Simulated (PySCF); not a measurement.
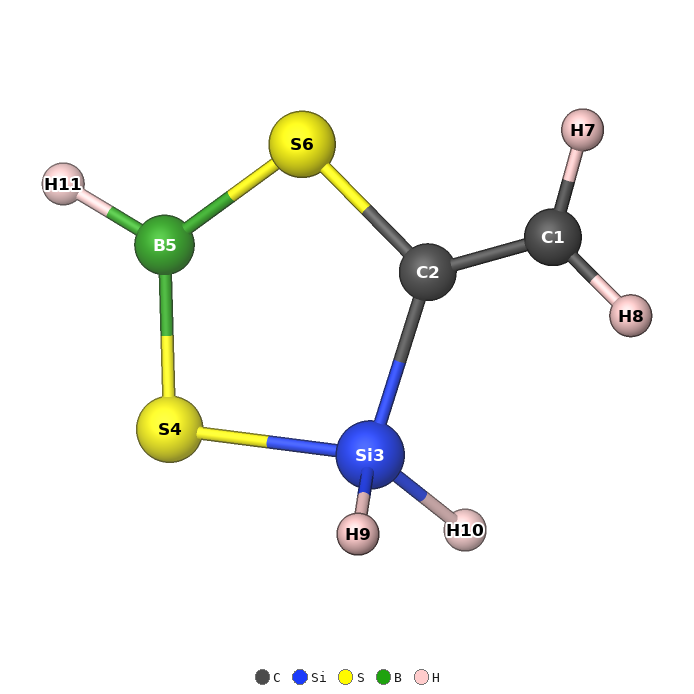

The geometry was computed by an optimisation with PBE0-D3(BJ)/def2-SVP. No frequency run is at hand to confirm it as a minimum. Method: delta-SCF UKS PBE, pcX-2 on the ionised atom, pcseg-1 elsewhere, spin-free X2C (PySCF 2.14.0).

Give the core-electron binding energies (to vacuum; p and d levels without spin–orbit splitting) of C1 1s, C2 1s, Si3 1s, Si3 2p, S4 1s, S4 2p, B5 1s, S6 1s, S6 2p.

| atom | level | binding energy (eV) |
| --- | --- | --- |
| C1 | 1s | 289.6 |
| C2 | 1s | 290.2 |
| Si3 | 1s | 1843.8 |
| Si3 | 2p | 106.8 |
| S4 | 1s | 2472.7 |
| S4 | 2p | 168.6 |
| B5 | 1s | 195.2 |
| S6 | 1s | 2473.2 |
| S6 | 2p | 169.0 |

Cost: the PySCF run behind this (11 atoms in its input) took 37 s (wall time) on one thread of Arm Neoverse V1, with a peak memory of 0.56 GiB. The host was shared with other jobs.
